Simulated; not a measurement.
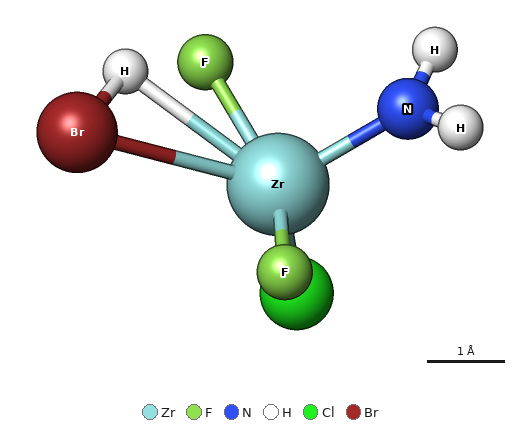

Figure 1. The input geometry (ball-and-stick view, seen at a tilt). Sticks mark near contacts. Bond lengths as drawn: Br–H 1.57 Å, Br–Zr 2.92 Å, Cl–Zr 2.35 Å, F–Zr 1.90 to 2.07 Å, H–N 1.02 Å, H–Zr 2.48 Å and N–Zr 1.99 Å.

## Molecular dynamics of ZrNH₃BrClF₂ (part 1 of 3)

The run: molecular dynamics of ZrNH₃BrClF₂. Method and program: RKS PBE0/def2-SVP.

It belongs to a series of runs on one base structure; here: dynamics from the highest image of the converged band.

## The program's output
```
Engine: dft, aarch64-unknown-linux-gnu
Functional definition: PBE0
  parameter a = 0.25
  parameter kappa = 0.804
  parameter beta = 0.06672455060314922
  exchange = (1 - a)*pbe_x(kappa = kappa, mu = beta*pi^2/3) + a*exact_x
  correlation = pbe_c(beta = beta)
1451 factors; integrals over basis functions are off by at most 4.3e-4 eV
mean field evaluation 1: about -90783.3393 eV, gradient 7.0e1 eV
mean field evaluation 2: about -90732.2974 eV, gradient 1.7e2 eV
mean field evaluation 4: about -90792.5414 eV, gradient 9.2e0 eV
mean field evaluation 8: about -90792.7717 eV, gradient 7.0e-1 eV
mean field evaluation 16: about -90792.7729 eV, gradient 1.1e-4 eV
mean field -90792.77288986 eV, -3336.5728621505 hartree, gradient 1.9e-5 eV, S^2 0.000000; 0 other end points of the search recorded, 0 dependent functions left out
the calculation of the forces begins
reference -90792.77295548 eV, -3336.5728645622 hartree; 46, 46 occupied and 92, 92 virtual orbitals, 1451 factors
md step     0: t =     0.00 fs  T =   300.0 K  F+E_penalty+E_count = -90792.77288986 eV  E_kin = 0.271446 eV  conserved = -90792.50144386 eV  (31 SCF iters)
these checks for a lower state are left out or cut short: starts, cluster_reference, orbital_swaps, neighbouring_geometries, increment
1451 factors; integrals over basis functions are off by at most 4.3e-4 eV
mean field -90792.77239963 eV, -3336.5728441349 hartree, gradient 1.0e-5 eV, S^2 0.000000; 0 other end points of the search recorded, 0 dependent functions left out
the calculation of the forces begins
reference -90792.77246525 eV, -3336.5728465464 hartree; 46, 46 occupied and 92, 92 virtual orbitals, 1451 factors
md step     1: t =     0.50 fs  T =   299.5 K  F+E_penalty+E_count = -90792.77239963 eV  E_kin = 0.270955 eV  conserved = -90792.50144479 eV  (28 SCF iters)
[... from here on the SCF iterations and repeated set-up lines of each step are left out, up to the last step ...]
md step     2: t =     1.00 fs  T =   297.9 K  F+E_penalty+E_count = -90792.77094934 eV  E_kin = 0.269513 eV  conserved = -90792.50143615 eV  (28 SCF iters)
md step     3: t =     1.50 fs  T =   295.4 K  F+E_penalty+E_count = -90792.76869625 eV  E_kin = 0.267274 eV  conserved = -90792.50142206 eV  (29 SCF iters)
md step     4: t =     2.00 fs  T =   292.3 K  F+E_penalty+E_count = -90792.76588260 eV  E_kin = 0.264475 eV  conserved = -90792.50140799 eV  (28 SCF iters)
md step     5: t =     2.50 fs  T =   288.8 K  F+E_penalty+E_count = -90792.76274221 eV  E_kin = 0.261342 eV  conserved = -90792.50139982 eV  (28 SCF iters)
md step     6: t =     3.00 fs  T =   285.2 K  F+E_penalty+E_count = -90792.75941209 eV  E_kin = 0.258012 eV  conserved = -90792.50140004 eV  (29 SCF iters)
md step     7: t =     3.50 fs  T =   281.3 K  F+E_penalty+E_count = -90792.75589001 eV  E_kin = 0.254482 eV  conserved = -90792.50140757 eV  (29 SCF iters)
md step     8: t =     4.00 fs  T =   277.0 K  F+E_penalty+E_count = -90792.75205068 eV  E_kin = 0.250632 eV  conserved = -90792.50141853 eV  (28 SCF iters)
md step     9: t =     4.50 fs  T =   272.2 K  F+E_penalty+E_count = -90792.74771185 eV  E_kin = 0.246285 eV  conserved = -90792.50142686 eV  (28 SCF iters)
md step    10: t =     5.00 fs  T =   266.7 K  F+E_penalty+E_count = -90792.74272679 eV  E_kin = 0.241299 eV  conserved = -90792.50142791 eV  (28 SCF iters)
md step    11: t =     5.50 fs  T =   260.4 K  F+E_penalty+E_count = -90792.73706197 eV  E_kin = 0.235642 eV  conserved = -90792.50142017 eV  (28 SCF iters)
md step    12: t =     6.00 fs  T =   253.6 K  F+E_penalty+E_count = -90792.73082697 eV  E_kin = 0.229422 eV  conserved = -90792.50140477 eV  (28 SCF iters)
md step    13: t =     6.50 fs  T =   246.3 K  F+E_penalty+E_count = -90792.72424639 eV  E_kin = 0.222858 eV  conserved = -90792.50138791 eV  (27 SCF iters)
md step    14: t =     7.00 fs  T =   238.9 K  F+E_penalty+E_count = -90792.71757399 eV  E_kin = 0.216199 eV  conserved = -90792.50137547 eV  (28 SCF iters)
md step    15: t =     7.50 fs  T =   231.7 K  F+E_penalty+E_count = -90792.71099734 eV  E_kin = 0.209625 eV  conserved = -90792.50137193 eV  (28 SCF iters)
md step    16: t =     8.00 fs  T =   224.6 K  F+E_penalty+E_count = -90792.70457197 eV  E_kin = 0.203195 eV  conserved = -90792.50137722 eV  (28 SCF iters)
md step    17: t =     8.50 fs  T =   217.5 K  F+E_penalty+E_count = -90792.69822292 eV  E_kin = 0.196836 eV  conserved = -90792.50138720 eV  (28 SCF iters)
md step    18: t =     9.00 fs  T =   210.4 K  F+E_penalty+E_count = -90792.69180992 eV  E_kin = 0.190415 eV  conserved = -90792.50139491 eV  (28 SCF iters)
md step    19: t =     9.50 fs  T =   203.2 K  F+E_penalty+E_count = -90792.68522615 eV  E_kin = 0.183831 eV  conserved = -90792.50139545 eV  (27 SCF iters)
md step    20: t =    10.00 fs  T =   195.7 K  F+E_penalty+E_count = -90792.67847547 eV  E_kin = 0.177088 eV  conserved = -90792.50138733 eV  (28 SCF iters)
md step    21: t =    10.50 fs  T =   188.2 K  F+E_penalty+E_count = -90792.67169480 eV  E_kin = 0.170322 eV  conserved = -90792.50137326 eV  (31 SCF iters)
md step    22: t =    11.00 fs  T =   181.0 K  F+E_penalty+E_count = -90792.66511217 eV  E_kin = 0.163754 eV  conserved = -90792.50135853 eV  (27 SCF iters)
md step    23: t =    11.50 fs  T =   174.2 K  F+E_penalty+E_count = -90792.65896382 eV  E_kin = 0.157615 eV  conserved = -90792.50134859 eV  (27 SCF iters)
md step    24: t =    12.00 fs  T =   168.1 K  F+E_penalty+E_count = -90792.65340884 eV  E_kin = 0.152062 eV  conserved = -90792.50134673 eV  (27 SCF iters)
md step    25: t =    12.50 fs  T =   162.6 K  F+E_penalty+E_count = -90792.64847781 eV  E_kin = 0.147125 eV  conserved = -90792.50135241 eV  (27 SCF iters)
md step    26: t =    13.00 fs  T =   157.7 K  F+E_penalty+E_count = -90792.64407726 eV  E_kin = 0.142714 eV  conserved = -90792.50136297 eV  (26 SCF iters)
md step    27: t =    13.50 fs  T =   153.3 K  F+E_penalty+E_count = -90792.64004162 eV  E_kin = 0.138669 eV  conserved = -90792.50137272 eV  (27 SCF iters)
md step    28: t =    14.00 fs  T =   149.0 K  F+E_penalty+E_count = -90792.63621777 eV  E_kin = 0.134841 eV  conserved = -90792.50137673 eV  (27 SCF iters)
md step    29: t =    14.50 fs  T =   145.0 K  F+E_penalty+E_count = -90792.63254262 eV  E_kin = 0.131170 eV  conserved = -90792.50137240 eV  (27 SCF iters)
md step    30: t =    15.00 fs  T =   141.2 K  F+E_penalty+E_count = -90792.62908342 eV  E_kin = 0.127723 eV  conserved = -90792.50136082 eV  (27 SCF iters)
md step    31: t =    15.50 fs  T =   137.8 K  F+E_penalty+E_count = -90792.62602030 eV  E_kin = 0.124674 eV  conserved = -90792.50134653 eV  (26 SCF iters)
md step    32: t =    16.00 fs  T =   135.1 K  F+E_penalty+E_count = -90792.62357518 eV  E_kin = 0.122239 eV  conserved = -90792.50133569 eV  (27 SCF iters)
md step    33: t =    16.50 fs  T =   133.3 K  F+E_penalty+E_count = -90792.62191570 eV  E_kin = 0.120582 eV  conserved = -90792.50133323 eV  (27 SCF iters)
md step    34: t =    17.00 fs  T =   132.3 K  F+E_penalty+E_count = -90792.62107942 eV  E_kin = 0.119739 eV  conserved = -90792.50134027 eV  (27 SCF iters)
md step    35: t =    17.50 fs  T =   132.2 K  F+E_penalty+E_count = -90792.62095625 eV  E_kin = 0.119603 eV  conserved = -90792.50135352 eV  (27 SCF iters)
md step    36: t =    18.00 fs  T =   132.6 K  F+E_penalty+E_count = -90792.62133982 eV  E_kin = 0.119973 eV  conserved = -90792.50136731 eV  (26 SCF iters)
md step    37: t =    18.50 fs  T =   133.3 K  F+E_penalty+E_count = -90792.62201976 eV  E_kin = 0.120645 eV  conserved = -90792.50137496 eV  (27 SCF iters)
md step    38: t =    19.00 fs  T =   134.3 K  F+E_penalty+E_count = -90792.62287429 eV  E_kin = 0.121500 eV  conserved = -90792.50137423 eV  (27 SCF iters)
md step    39: t =    19.50 fs  T =   135.4 K  F+E_penalty+E_count = -90792.62391062 eV  E_kin = 0.122544 eV  conserved = -90792.50136666 eV  (26 SCF iters)
md step    40: t =    20.00 fs  T =   136.9 K  F+E_penalty+E_count = -90792.62524293 eV  E_kin = 0.123886 eV  conserved = -90792.50135694 eV  (27 SCF iters)
md step    41: t =    20.50 fs  T =   138.9 K  F+E_penalty+E_count = -90792.62702035 eV  E_kin = 0.125670 eV  conserved = -90792.50135052 eV  (27 SCF iters)
md step    42: t =    21.00 fs  T =   141.5 K  F+E_penalty+E_count = -90792.62934227 eV  E_kin = 0.127991 eV  conserved = -90792.50135118 eV  (26 SCF iters)
md step    43: t =    21.50 fs  T =   144.6 K  F+E_penalty+E_count = -90792.63219895 eV  E_kin = 0.130839 eV  conserved = -90792.50135951 eV  (26 SCF iters)
md step    44: t =    22.00 fs  T =   148.2 K  F+E_penalty+E_count = -90792.63546185 eV  E_kin = 0.134089 eV  conserved = -90792.50137299 eV  (27 SCF iters)
md step    45: t =    22.50 fs  T =   152.0 K  F+E_penalty+E_count = -90792.63892379 eV  E_kin = 0.137537 eV  conserved = -90792.50138668 eV  (31 SCF iters)
md step    46: t =    23.00 fs  T =   155.8 K  F+E_penalty+E_count = -90792.64237263 eV  E_kin = 0.140977 eV  conserved = -90792.50139587 eV  (27 SCF iters)
md step    47: t =    23.50 fs  T =   159.4 K  F+E_penalty+E_count = -90792.64566557 eV  E_kin = 0.144268 eV  conserved = -90792.50139763 eV  (27 SCF iters)
md step    48: t =    24.00 fs  T =   162.9 K  F+E_penalty+E_count = -90792.64877471 eV  E_kin = 0.147383 eV  conserved = -90792.50139214 eV  (27 SCF iters)
md step    49: t =    24.50 fs  T =   166.2 K  F+E_penalty+E_count = -90792.65178307 eV  E_kin = 0.150400 eV  conserved = -90792.50138300 eV  (27 SCF iters)
md step    50: t =    25.00 fs  T =   169.6 K  F+E_penalty+E_count = -90792.65482936 eV  E_kin = 0.153454 eV  conserved = -90792.50137560 eV  (27 SCF iters)
md step    51: t =    25.50 fs  T =   173.1 K  F+E_penalty+E_count = -90792.65802458 eV  E_kin = 0.156650 eV  conserved = -90792.50137471 eV  (28 SCF iters)
md step    52: t =    26.00 fs  T =   176.8 K  F+E_penalty+E_count = -90792.66137895 eV  E_kin = 0.159997 eV  conserved = -90792.50138218 eV  (27 SCF iters)
md step    53: t =    26.50 fs  T =   180.6 K  F+E_penalty+E_count = -90792.66477651 eV  E_kin = 0.163381 eV  conserved = -90792.50139538 eV  (27 SCF iters)
md step    54: t =    27.00 fs  T =   184.1 K  F+E_penalty+E_count = -90792.66801467 eV  E_kin = 0.166606 eV  conserved = -90792.50140884 eV  (27 SCF iters)
md step    55: t =    27.50 fs  T =   187.3 K  F+E_penalty+E_count = -90792.67088937 eV  E_kin = 0.169473 eV  conserved = -90792.50141678 eV  (27 SCF iters)
md step    56: t =    28.00 fs  T =   189.9 K  F+E_penalty+E_count = -90792.67328444 eV  E_kin = 0.171868 eV  conserved = -90792.50141596 eV  (27 SCF iters)
md step    57: t =    28.50 fs  T =   192.1 K  F+E_penalty+E_count = -90792.67522060 eV  E_kin = 0.173813 eV  conserved = -90792.50140737 eV  (28 SCF iters)
md step    58: t =    29.00 fs  T =   193.9 K  F+E_penalty+E_count = -90792.67684108 eV  E_kin = 0.175446 eV  conserved = -90792.50139522 eV  (27 SCF iters)
md step    59: t =    29.50 fs  T =   195.6 K  F+E_penalty+E_count = -90792.67834475 eV  E_kin = 0.176960 eV  conserved = -90792.50138500 eV  (27 SCF iters)
md step    60: t =    30.00 fs  T =   197.3 K  F+E_penalty+E_count = -90792.67989983 eV  E_kin = 0.178519 eV  conserved = -90792.50138080 eV  (27 SCF iters)
md step    61: t =    30.50 fs  T =   199.1 K  F+E_penalty+E_count = -90792.68157760 eV  E_kin = 0.180194 eV  conserved = -90792.50138367 eV  (27 SCF iters)
md step    62: t =    31.00 fs  T =   201.1 K  F+E_penalty+E_count = -90792.68333275 eV  E_kin = 0.181941 eV  conserved = -90792.50139199 eV  (28 SCF iters)
md step    63: t =    31.50 fs  T =   202.9 K  F+E_penalty+E_count = -90792.68503229 eV  E_kin = 0.183631 eV  conserved = -90792.50140160 eV  (28 SCF iters)
md step    64: t =    32.00 fs  T =   204.6 K  F+E_penalty+E_count = -90792.68652004 eV  E_kin = 0.185112 eV  conserved = -90792.50140778 eV  (28 SCF iters)
md step    65: t =    32.50 fs  T =   205.9 K  F+E_penalty+E_count = -90792.68768826 eV  E_kin = 0.186281 eV  conserved = -90792.50140763 eV  (27 SCF iters)
md step    66: t =    33.00 fs  T =   206.8 K  F+E_penalty+E_count = -90792.68852615 eV  E_kin = 0.187125 eV  conserved = -90792.50140087 eV  (27 SCF iters)
md step    67: t =    33.50 fs  T =   207.5 K  F+E_penalty+E_count = -90792.68912604 eV  E_kin = 0.187736 eV  conserved = -90792.50138997 eV  (28 SCF iters)
md step    68: t =    34.00 fs  T =   208.1 K  F+E_penalty+E_count = -90792.68964314 eV  E_kin = 0.188263 eV  conserved = -90792.50137985 eV  (31 SCF iters)
md step    69: t =    34.50 fs  T =   208.7 K  F+E_penalty+E_count = -90792.69022235 eV  E_kin = 0.188848 eV  conserved = -90792.50137484 eV  (28 SCF iters)
md step    70: t =    35.00 fs  T =   209.5 K  F+E_penalty+E_count = -90792.69092893 eV  E_kin = 0.189551 eV  conserved = -90792.50137772 eV  (28 SCF iters)
md step    71: t =    35.50 fs  T =   210.3 K  F+E_penalty+E_count = -90792.69171423 eV  E_kin = 0.190327 eV  conserved = -90792.50138712 eV  (27 SCF iters)
md step    72: t =    36.00 fs  T =   211.1 K  F+E_penalty+E_count = -90792.69244013 eV  E_kin = 0.191042 eV  conserved = -90792.50139801 eV  (27 SCF iters)
md step    73: t =    36.50 fs  T =   211.7 K  F+E_penalty+E_count = -90792.69295209 eV  E_kin = 0.191547 eV  conserved = -90792.50140488 eV  (27 SCF iters)
md step    74: t =    37.00 fs  T =   211.9 K  F+E_penalty+E_count = -90792.69316216 eV  E_kin = 0.191758 eV  conserved = -90792.50140427 eV  (28 SCF iters)
md step    75: t =    37.50 fs  T =   211.9 K  F+E_penalty+E_count = -90792.69310021 eV  E_kin = 0.191704 eV  conserved = -90792.50139669 eV  (27 SCF iters)
md step    76: t =    38.00 fs  T =   211.7 K  F+E_penalty+E_count = -90792.69290604 eV  E_kin = 0.191520 eV  conserved = -90792.50138582 eV  (28 SCF iters)
md step    77: t =    38.50 fs  T =   211.5 K  F+E_penalty+E_count = -90792.69276877 eV  E_kin = 0.191392 eV  conserved = -90792.50137628 eV  (27 SCF iters)
md step    78: t =    39.00 fs  T =   211.6 K  F+E_penalty+E_count = -90792.69284707 eV  E_kin = 0.191474 eV  conserved = -90792.50137339 eV  (27 SCF iters)
md step    79: t =    39.50 fs  T =   212.0 K  F+E_penalty+E_count = -90792.69320104 eV  E_kin = 0.191823 eV  conserved = -90792.50137791 eV  (27 SCF iters)
md step    80: t =    40.00 fs  T =   212.6 K  F+E_penalty+E_count = -90792.69377373 eV  E_kin = 0.192386 eV  conserved = -90792.50138728 eV  (27 SCF iters)
md step    81: t =    40.50 fs  T =   213.3 K  F+E_penalty+E_count = -90792.69442299 eV  E_kin = 0.193025 eV  conserved = -90792.50139803 eV  (27 SCF iters)
md step    82: t =    41.00 fs  T =   213.9 K  F+E_penalty+E_count = -90792.69498405 eV  E_kin = 0.193579 eV  conserved = -90792.50140536 eV  (27 SCF iters)
md step    83: t =    41.50 fs  T =   214.3 K  F+E_penalty+E_count = -90792.69534312 eV  E_kin = 0.193937 eV  conserved = -90792.50140619 eV  (27 SCF iters)
md step    84: t =    42.00 fs  T =   214.5 K  F+E_penalty+E_count = -90792.69548798 eV  E_kin = 0.194088 eV  conserved = -90792.50139967 eV  (27 SCF iters)
md step    85: t =    42.50 fs  T =   214.6 K  F+E_penalty+E_count = -90792.69551933 eV  E_kin = 0.194131 eV  conserved = -90792.50138821 eV  (27 SCF iters)
md step    86: t =    43.00 fs  T =   214.7 K  F+E_penalty+E_count = -90792.69561512 eV  E_kin = 0.194239 eV  conserved = -90792.50137619 eV  (27 SCF iters)
md step    87: t =    43.50 fs  T =   215.1 K  F+E_penalty+E_count = -90792.69596291 eV  E_kin = 0.194594 eV  conserved = -90792.50136855 eV  (27 SCF iters)
md step    88: t =    44.00 fs  T =   215.9 K  F+E_penalty+E_count = -90792.69668699 eV  E_kin = 0.195320 eV  conserved = -90792.50136740 eV  (27 SCF iters)
md step    89: t =    44.50 fs  T =   217.1 K  F+E_penalty+E_count = -90792.69780833 eV  E_kin = 0.196436 eV  conserved = -90792.50137274 eV  (28 SCF iters)
md step    90: t =    45.00 fs  T =   218.7 K  F+E_penalty+E_count = -90792.69925139 eV  E_kin = 0.197871 eV  conserved = -90792.50138078 eV  (28 SCF iters)
md step    91: t =    45.50 fs  T =   220.5 K  F+E_penalty+E_count = -90792.70089904 eV  E_kin = 0.199512 eV  conserved = -90792.50138697 eV  (30 SCF iters)
md step    92: t =    46.00 fs  T =   222.4 K  F+E_penalty+E_count = -90792.70266123 eV  E_kin = 0.201273 eV  conserved = -90792.50138847 eV  (28 SCF iters)
md step    93: t =    46.50 fs  T =   224.5 K  F+E_penalty+E_count = -90792.70451858 eV  E_kin = 0.203134 eV  conserved = -90792.50138500 eV  (27 SCF iters)
md step    94: t =    47.00 fs  T =   226.7 K  F+E_penalty+E_count = -90792.70651975 eV  E_kin = 0.205139 eV  conserved = -90792.50138089 eV  (27 SCF iters)
md step    95: t =    47.50 fs  T =   229.2 K  F+E_penalty+E_count = -90792.70872844 eV  E_kin = 0.207349 eV  conserved = -90792.50137984 eV  (27 SCF iters)
md step    96: t =    48.00 fs  T =   231.8 K  F+E_penalty+E_count = -90792.71116040 eV  E_kin = 0.209776 eV  conserved = -90792.50138481 eV  (27 SCF iters)
```

Run time: the PBE0/def2-SVP dynamics run behind this (9 atoms in its input) needed 11 min (wall time) on 4 threads of Arm Neoverse V1, with a peak memory of 0.42 GiB. Launch command: `dft run input.yaml --threads 4 --pin off --max-ram 5120MiB --backend cpu --events-out ev --progress --plain --runs-dir out`. The host was shared, and the program was a development build.
